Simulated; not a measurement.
Run report: C2H11NSi, geometry relaxation (part 3 of 3)

C2H11NSi; RKS PBE0-D4/def2-TZVP. The geometry is a transition state displaced along its imaginary mode. The reaction was set up to form Si1–H9 and N2–H8 and to break Si1–N2 and H8–H9 (atoms counted from 1 in the order of the input); sticks are drawn by distance alone.

Geometry of the input (Å):
```
Si 0.8662  1.1727  0.7212
N  0.0106  -0.4018  -0.0132
C  0.1345  -0.5368  -1.4742
C  -1.3552  -0.6388  0.4831
H  -0.1752  2.0743  -0.0263
H  0.5349  1.5249  2.1194
H  2.1068  1.6303  0.0569
H  0.6614  -0.7874  0.4613
H  1.7776  -0.2200  1.3445
H  -0.2586  -1.5050  -1.7876
H  -0.4109  0.2578  -1.9921
H  1.1885  -0.4695  -1.7357
H  -1.7133  -1.6047  0.1241
H  -2.0394  0.1460  0.1475
H  -1.3280  -0.6418  1.5707
```

Trajectory as extended XYZ, continued
```
15
Properties=species:S:1:pos:R:3:forces:R:3 step=23 energy=-11614.20619
Si    1.1190    1.7310    1.1987    0.1042   0.0276  -0.0226
N     0.0282   -0.8504   -0.2119   -0.0470  -0.0833   0.0296
C     0.0210   -0.7105   -1.6521   -0.0117   0.0218  -0.0464
C    -1.3065   -0.8977    0.3481   -0.0379  -0.0072  -0.0346
H    -0.2684    1.9022    0.6923    0.0775   0.0063   0.0112
H     1.4967    2.9950    1.9147   -0.0479  -0.1257  -0.0716
H     2.0969    1.5490    0.0860   -0.1398  -0.0193   0.0953
H     0.5386   -1.6875    0.0499   -0.0550   0.1264  -0.0258
H     1.2052    0.6181    2.1811   -0.0165   0.0479  -0.0513
H    -0.6030   -1.4631   -2.1683    0.0633   0.0621   0.0521
H    -0.3665    0.2792   -1.9210    0.0271  -0.0722   0.0248
H     1.0409   -0.7843   -2.0369   -0.0369   0.0201   0.0060
H    -1.9539   -1.6705   -0.1066    0.0861   0.0719   0.0425
H    -1.7978    0.0718    0.2024    0.0459  -0.0914   0.0108
H    -1.2502   -1.0823    1.4233   -0.0114   0.0152  -0.0201
15
Properties=species:S:1:pos:R:3:forces:R:3 step=24 energy=-11614.22557
Si    1.0917    1.6384    1.1443   -0.0672  -0.0100  -0.0336
N     0.0358   -0.7633   -0.1772   -0.0821  -0.1887   0.0238
C     0.0425   -0.6494   -1.6205   -0.0212   0.0238  -0.0713
C    -1.3045   -0.8834    0.3640   -0.0302  -0.0045  -0.0702
H    -0.2920    1.8939    0.6624    0.0644   0.0076   0.0148
H     1.5373    2.8986    1.8270    0.0091  -0.1104  -0.0510
H     2.0284    1.3786    0.0191   -0.0231   0.0298   0.0668
H     0.5943   -1.5636    0.1070   -0.1092   0.1648  -0.0400
H     1.1240    0.5506    2.1581    0.0145   0.0635  -0.0309
H    -0.5303   -1.4472   -2.1303    0.0874   0.1019   0.0745
H    -0.3989    0.3123   -1.9123    0.0499  -0.1026   0.0367
H     1.0714   -0.6709   -1.9902   -0.0724   0.0224   0.0198
H    -1.8945   -1.7050   -0.0857    0.1131   0.1197   0.0673
H    -1.8524    0.0524    0.1907    0.0828  -0.1265   0.0165
H    -1.2529   -1.0418    1.4436   -0.0160   0.0092  -0.0232
15
Properties=species:S:1:pos:R:3:forces:R:3 step=25 energy=-11614.23190
Si    1.0671    1.5687    1.0648   -0.0174  -0.0502   0.0434
N     0.0247   -0.7075   -0.1281   -0.0953  -0.2177  -0.0299
C     0.0651   -0.5802   -1.5702   -0.0334  -0.0168  -0.1288
C    -1.3215   -0.9002    0.3824   -0.0061   0.0053  -0.1214
H    -0.2995    1.9255    0.5895    0.1059  -0.0016   0.0190
H     1.6112    2.7948    1.7439   -0.0502  -0.0703  -0.0579
H     2.0065    1.2640   -0.0468   -0.0371   0.0281   0.0360
H     0.6221   -1.4764    0.1669   -0.1497   0.1759  -0.0412
H     1.0445    0.4995    2.0991    0.0198   0.0944  -0.0004
H    -0.4425   -1.4098   -2.1014    0.1105   0.1639   0.1025
H    -0.4288    0.3562   -1.8650    0.0777  -0.1404   0.0407
H     1.1058   -0.5329   -1.9112   -0.1589   0.0119   0.0514
H    -1.8518   -1.7576   -0.0774    0.1248   0.1735   0.0978
H    -1.9163    0.0041    0.1893    0.1199  -0.1536   0.0172
H    -1.2863   -1.0480    1.4641   -0.0107  -0.0024  -0.0281
15
Properties=species:S:1:pos:R:3:forces:R:3 step=26 energy=-11614.23390
Si    1.0831    1.5517    1.0884   -0.0042   0.1217  -0.0552
N     0.0084   -0.6924   -0.1421   -0.0129  -0.1885   0.0770
C     0.0513   -0.5714   -1.5838   -0.0078   0.0113  -0.0566
C    -1.3304   -0.9092    0.3720    0.0261   0.0102  -0.0929
H    -0.2752    1.9062    0.5936    0.0665  -0.0107   0.0493
H     1.6295    2.8117    1.7005   -0.0274  -0.0855  -0.0189
H     2.0221    1.2046   -0.0120   -0.0250  -0.0005   0.0714
H     0.6227   -1.4417    0.1610   -0.1044   0.0884  -0.0396
H     1.0666    0.5508    2.1912   -0.0283   0.0084  -0.1066
H    -0.4235   -1.4181   -2.1121    0.0630   0.1056   0.0665
H    -0.4706    0.3453   -1.8846    0.0457  -0.0800   0.0219
H     1.0901   -0.4898   -1.9189   -0.1081   0.0040   0.0348
H    -1.8376   -1.7833   -0.0738    0.0571   0.0967   0.0539
H    -1.9440   -0.0241    0.1651    0.0646  -0.0779   0.0132
H    -1.2924   -1.0403    1.4554   -0.0049  -0.0031  -0.0181
15
Properties=species:S:1:pos:R:3:forces:R:3 step=27 energy=-11614.24101
Si    1.0782    1.5558    1.0682    0.0030  -0.0068  -0.0045
N     0.0179   -0.7243   -0.1371   -0.0855   0.0898  -0.0089
C     0.0496   -0.5580   -1.5737    0.0015  -0.0451   0.0320
C    -1.3175   -0.9131    0.3862    0.0203  -0.0086  -0.0242
H    -0.2550    1.9168    0.5230    0.0113   0.0092   0.0027
H     1.6139    2.8030    1.7045   -0.0098  -0.0214  -0.0095
H     2.0518    1.1883    0.0095   -0.0021   0.0060   0.0115
H     0.6124   -1.4916    0.1428    0.0572  -0.0444   0.0037
H     0.9990    0.5456    2.1539   -0.0027   0.0136  -0.0072
H    -0.4030   -1.3967   -2.1244   -0.0187   0.0035  -0.0099
H    -0.4947    0.3517   -1.8432    0.0069  -0.0024   0.0122
H     1.0808   -0.4406   -1.9099    0.0177   0.0091  -0.0036
H    -1.8416   -1.7806   -0.0430   -0.0111   0.0063  -0.0156
H    -1.9140   -0.0213    0.1730    0.0025  -0.0130   0.0105
H    -1.2779   -1.0351    1.4701    0.0094   0.0041   0.0109
15
Properties=species:S:1:pos:R:3:forces:R:3 step=28 energy=-11614.24237
Si    1.0768    1.5575    1.0621    0.0036   0.0014   0.0010
N     0.0166   -0.7185   -0.1358   -0.0061  -0.0166  -0.0022
C     0.0454   -0.5540   -1.5720    0.0008   0.0294   0.0133
C    -1.3147   -0.9240    0.3901    0.0139   0.0197   0.0048
H    -0.2380    1.9363    0.4869   -0.0025   0.0016  -0.0052
H     1.6170    2.8017    1.6985   -0.0026  -0.0069  -0.0035
H     2.0676    1.1689    0.0279    0.0026  -0.0013   0.0021
H     0.6222   -1.4801    0.1411    0.0066  -0.0023   0.0026
H     0.9610    0.5607    2.1556   -0.0029   0.0020   0.0021
H    -0.4202   -1.3852   -2.1229   -0.0077  -0.0107   0.0006
H    -0.4887    0.3631   -1.8377    0.0003  -0.0042  -0.0051
H     1.0772   -0.4461   -1.9112   -0.0018  -0.0008  -0.0013
H    -1.8403   -1.7815   -0.0565    0.0003  -0.0082  -0.0085
H    -1.9154   -0.0294    0.2026   -0.0043   0.0003   0.0006
H    -1.2667   -1.0693    1.4711   -0.0003  -0.0034  -0.0013
15
Properties=species:S:1:pos:R:3:forces:R:3 step=29 energy=-11614.24290
Si    1.0724    1.5522    1.0525   -0.0022  -0.0205  -0.0045
N     0.0189   -0.7158   -0.1330    0.0273  -0.0370  -0.0049
C     0.0420   -0.5435   -1.5681    0.0013   0.0430   0.0030
C    -1.3087   -0.9307    0.3966   -0.0011   0.0200   0.0247
H    -0.2233    1.9438    0.4415    0.0082  -0.0023  -0.0002
H     1.6155    2.7959    1.6857    0.0006   0.0091   0.0022
H     2.0835    1.1380    0.0474   -0.0042   0.0028   0.0088
H     0.6308   -1.4753    0.1374   -0.0104   0.0097   0.0020
H     0.9171    0.5726    2.1574    0.0001   0.0101  -0.0028
H    -0.4275   -1.3706   -2.1216   -0.0039  -0.0152   0.0005
H    -0.4915    0.3760   -1.8262   -0.0042  -0.0020  -0.0078
H     1.0727   -0.4345   -1.9107   -0.0047  -0.0043  -0.0019
H    -1.8355   -1.7818   -0.0606    0.0007  -0.0128  -0.0043
H    -1.9119   -0.0344    0.2261   -0.0038   0.0030  -0.0027
H    -1.2544   -1.0920    1.4753   -0.0037  -0.0036  -0.0121
15
Properties=species:S:1:pos:R:3:forces:R:3 step=30 energy=-11614.24324
Si    1.0716    1.5484    1.0450   -0.0151  -0.0340  -0.0074
N     0.0210   -0.7166   -0.1322    0.0484  -0.0240  -0.0065
C     0.0353   -0.5324   -1.5658   -0.0008   0.0325  -0.0002
C    -1.3024   -0.9390    0.4034   -0.0151   0.0128   0.0344
H    -0.2004    1.9490    0.3875    0.0329  -0.0139   0.0116
H     1.6100    2.7959    1.6739    0.0057   0.0159   0.0054
H     2.1114    1.1068    0.0790   -0.0303   0.0056   0.0247
H     0.6379   -1.4755    0.1291   -0.0170   0.0112  -0.0004
H     0.8697    0.5910    2.1639    0.0051   0.0248  -0.0276
H    -0.4365   -1.3561   -2.1223   -0.0022  -0.0144  -0.0030
H    -0.5013    0.3881   -1.8139   -0.0060   0.0001  -0.0040
H     1.0635   -0.4191   -1.9138   -0.0010  -0.0046  -0.0028
H    -1.8312   -1.7841   -0.0626   -0.0014  -0.0105   0.0001
H    -1.9077   -0.0409    0.2492    0.0007  -0.0005  -0.0034
H    -1.2411   -1.1154    1.4795   -0.0040  -0.0009  -0.0207
15
Properties=species:S:1:pos:R:3:forces:R:3 step=31 energy=-11614.24346
Si    1.0694    1.5481    1.0465   -0.0043  -0.0353  -0.0205
N     0.0244   -0.7180   -0.1342    0.0246  -0.0095  -0.0037
C     0.0330   -0.5301   -1.5675   -0.0020   0.0179   0.0020
C    -1.2977   -0.9392    0.4054   -0.0172   0.0019   0.0222
H    -0.1948    1.9487    0.3745    0.0285  -0.0099   0.0138
H     1.6088    2.7976    1.6711    0.0015   0.0103   0.0049
H     2.1138    1.0929    0.0921   -0.0216   0.0145   0.0247
H     0.6407   -1.4785    0.1232   -0.0110   0.0072  -0.0008
H     0.8534    0.5982    2.1686    0.0024   0.0218  -0.0215
H    -0.4397   -1.3537   -2.1238   -0.0008  -0.0080  -0.0018
H    -0.5060    0.3900   -1.8117   -0.0035  -0.0009  -0.0007
H     1.0597   -0.4151   -1.9194    0.0017  -0.0023  -0.0027
H    -1.8288   -1.7836   -0.0598   -0.0004  -0.0035   0.0021
H    -1.9026   -0.0402    0.2537    0.0041  -0.0044  -0.0022
H    -1.2337   -1.1170    1.4810   -0.0020   0.0003  -0.0160
15
Properties=species:S:1:pos:R:3:forces:R:3 step=32 energy=-11614.24366
Si    1.0742    1.5487    1.0481   -0.0163  -0.0008  -0.0115
N     0.0260   -0.7207   -0.1369   -0.0050   0.0150  -0.0059
C     0.0263   -0.5266   -1.5697   -0.0040  -0.0139   0.0050
C    -1.2946   -0.9417    0.4080   -0.0078  -0.0082  -0.0035
H    -0.1755    1.9417    0.3478    0.0141   0.0068   0.0078
H     1.6010    2.8045    1.6728    0.0010  -0.0048  -0.0011
H     2.1353    1.0843    0.1192   -0.0067   0.0010   0.0068
H     0.6416   -1.4831    0.1147    0.0028  -0.0064  -0.0029
H     0.8341    0.6089    2.1718    0.0028   0.0035  -0.0022
H    -0.4443   -1.3518   -2.1263    0.0002   0.0053  -0.0001
H    -0.5199    0.3909   -1.8081    0.0031  -0.0034   0.0052
H     1.0504   -0.4053   -1.9270    0.0041   0.0024  -0.0007
H    -1.8270   -1.7875   -0.0544    0.0031   0.0092   0.0025
H    -1.9002   -0.0431    0.2569    0.0061  -0.0072   0.0007
H    -1.2274   -1.1191    1.4830    0.0025   0.0015   0.0001
15
Properties=species:S:1:pos:R:3:forces:R:3 step=33 energy=-11614.24372
Si    1.0726    1.5515    1.0468    0.0087   0.0071   0.0081
N     0.0280   -0.7242   -0.1379   -0.0181   0.0289  -0.0059
C     0.0239   -0.5256   -1.5701   -0.0041  -0.0179   0.0019
C    -1.2915   -0.9458    0.4100   -0.0044  -0.0093  -0.0103
H    -0.1657    1.9573    0.3345    0.0032  -0.0095  -0.0014
H     1.6048    2.8038    1.6745   -0.0020  -0.0050  -0.0037
H     2.1392    1.0765    0.1304   -0.0051   0.0000  -0.0005
H     0.6433   -1.4882    0.1093    0.0063  -0.0047  -0.0011
H     0.8143    0.6173    2.1708   -0.0022   0.0009  -0.0006
H    -0.4482   -1.3493   -2.1278    0.0014   0.0070   0.0003
H    -0.5235    0.3923   -1.8037    0.0047  -0.0042   0.0040
H     1.0469   -0.4030   -1.9304    0.0016   0.0029   0.0008
H    -1.8259   -1.7897   -0.0536    0.0031   0.0085   0.0023
H    -1.8966   -0.0463    0.2629    0.0040  -0.0060   0.0014
H    -1.2217   -1.1264    1.4841    0.0029   0.0013   0.0047
15
Properties=species:S:1:pos:R:3:forces:R:3 step=34 energy=-11614.24378
Si    1.0730    1.5502    1.0475    0.0015   0.0025  -0.0026
N     0.0268   -0.7212   -0.1377   -0.0040   0.0079  -0.0009
C     0.0242   -0.5255   -1.5702   -0.0019  -0.0047   0.0013
C    -1.2925   -0.9454    0.4093   -0.0044  -0.0038  -0.0019
H    -0.1674    1.9540    0.3376    0.0040  -0.0035   0.0021
H     1.6063    2.8030    1.6725   -0.0002  -0.0015  -0.0003
H     2.1370    1.0752    0.1280   -0.0030   0.0006   0.0030
H     0.6439   -1.4833    0.1113    0.0012  -0.0016  -0.0008
H     0.8179    0.6167    2.1730   -0.0010   0.0007  -0.0035
H    -0.4470   -1.3500   -2.1272    0.0011   0.0026   0.0008
H    -0.5231    0.3919   -1.8058    0.0015  -0.0013   0.0005
H     1.0476   -0.4027   -1.9293    0.0004   0.0010   0.0003
H    -1.8249   -1.7902   -0.0545    0.0020   0.0035   0.0014
H    -1.8992   -0.0471    0.2617    0.0016  -0.0029   0.0006
H    -1.2227   -1.1254    1.4836    0.0012   0.0006   0.0000
15
Properties=species:S:1:pos:R:3:forces:R:3 step=35 energy=-11614.24379
Si    1.0737    1.5504    1.0472    0.0001  -0.0002  -0.0001
N     0.0260   -0.7198   -0.1377   -0.0002   0.0016   0.0000
C     0.0235   -0.5249   -1.5702    0.0001   0.0002   0.0002
C    -1.2928   -0.9464    0.4095    0.0000  -0.0001   0.0002
H    -0.1645    1.9553    0.3350    0.0002   0.0002  -0.0003
H     1.6082    2.8023    1.6728    0.0001  -0.0001   0.0000
H     2.1384    1.0729    0.1300    0.0002  -0.0001   0.0002
H     0.6444   -1.4809    0.1114    0.0007  -0.0008   0.0002
H     0.8147    0.6175    2.1722   -0.0003   0.0002   0.0000
H    -0.4463   -1.3502   -2.1270   -0.0001   0.0000  -0.0004
H    -0.5249    0.3917   -1.8063   -0.0002  -0.0003  -0.0001
H     1.0468   -0.4006   -1.9289    0.0000   0.0001  -0.0001
H    -1.8236   -1.7921   -0.0540   -0.0003  -0.0003   0.0001
H    -1.9011   -0.0493    0.2620   -0.0001  -0.0002   0.0000
H    -1.2222   -1.1260    1.4838   -0.0001  -0.0002   0.0001
15
Properties=species:S:1:pos:R:3:forces:R:3 step=36 energy=-11614.24380
Si    1.0742    1.5506    1.0472    0.0004  -0.0002   0.0005
N     0.0260   -0.7193   -0.1381   -0.0012  -0.0001   0.0010
C     0.0221   -0.5240   -1.5705    0.0011   0.0008  -0.0003
C    -1.2922   -0.9476    0.4101    0.0027   0.0009  -0.0007
H    -0.1602    1.9570    0.3295   -0.0016   0.0012  -0.0011
H     1.6093    2.8023    1.6728    0.0000  -0.0001   0.0000
H     2.1411    1.0690    0.1350    0.0015  -0.0003  -0.0008
H     0.6452   -1.4800    0.1102    0.0011  -0.0005   0.0005
H     0.8086    0.6202    2.1726   -0.0003  -0.0005   0.0010
H    -0.4467   -1.3498   -2.1273   -0.0004  -0.0004  -0.0005
H    -0.5278    0.3918   -1.8060   -0.0005   0.0001   0.0000
H     1.0451   -0.3980   -1.9299   -0.0004  -0.0001   0.0000
H    -1.8224   -1.7938   -0.0532   -0.0010  -0.0013  -0.0004
H    -1.9017   -0.0512    0.2632   -0.0008   0.0009  -0.0001
H    -1.2205   -1.1273    1.4843   -0.0004  -0.0004   0.0009
15
Properties=species:S:1:pos:R:3:forces:R:3 step=37 energy=-11614.24380
Si    1.0747    1.5507    1.0469   -0.0004  -0.0006   0.0010
N     0.0259   -0.7190   -0.1382   -0.0010  -0.0014   0.0008
C     0.0211   -0.5231   -1.5706    0.0010   0.0008  -0.0007
C    -1.2918   -0.9487    0.4106    0.0031   0.0013  -0.0007
H    -0.1565    1.9588    0.3244   -0.0009   0.0006  -0.0006
H     1.6101    2.8021    1.6728    0.0002   0.0002   0.0000
H     2.1439    1.0658    0.1390    0.0005  -0.0005  -0.0006
H     0.6459   -1.4794    0.1092    0.0006   0.0003   0.0004
H     0.8032    0.6224    2.1726    0.0002   0.0001   0.0002
H    -0.4471   -1.3492   -2.1275   -0.0003  -0.0003  -0.0001
H    -0.5301    0.3921   -1.8054   -0.0004   0.0003  -0.0001
H     1.0436   -0.3956   -1.9305   -0.0006  -0.0002   0.0002
H    -1.8214   -1.7952   -0.0527   -0.0008  -0.0011  -0.0004
H    -1.9021   -0.0529    0.2644   -0.0008   0.0010   0.0000
H    -1.2193   -1.1288    1.4847   -0.0004  -0.0003   0.0006
```

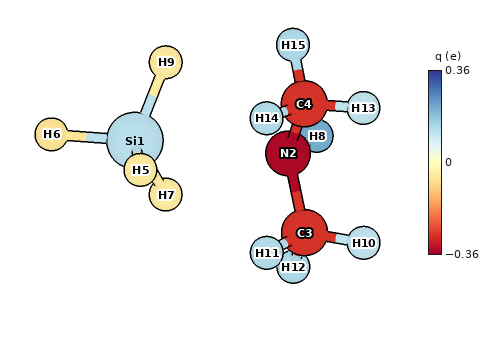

Fig. 1: Mulliken charges, as the colour of each atom (ball-and-stick view, seen at a tilt; atoms are numbered from 1 in the order of the input). By element: Si +0.12, N −0.35, C −0.28 and H −0.06 to +0.21 e.

Run time: the PBE0-D4/def2-TZVP run behind this (15 atoms in its input) needed 62 s on 8 threads of Arm Neoverse V1. Command: `dft run in.yaml --threads 8 --pin off --events-out ev --progress --plain --max-ram 19148MiB`. The host was shared, so the time is rough. The program was a development build.
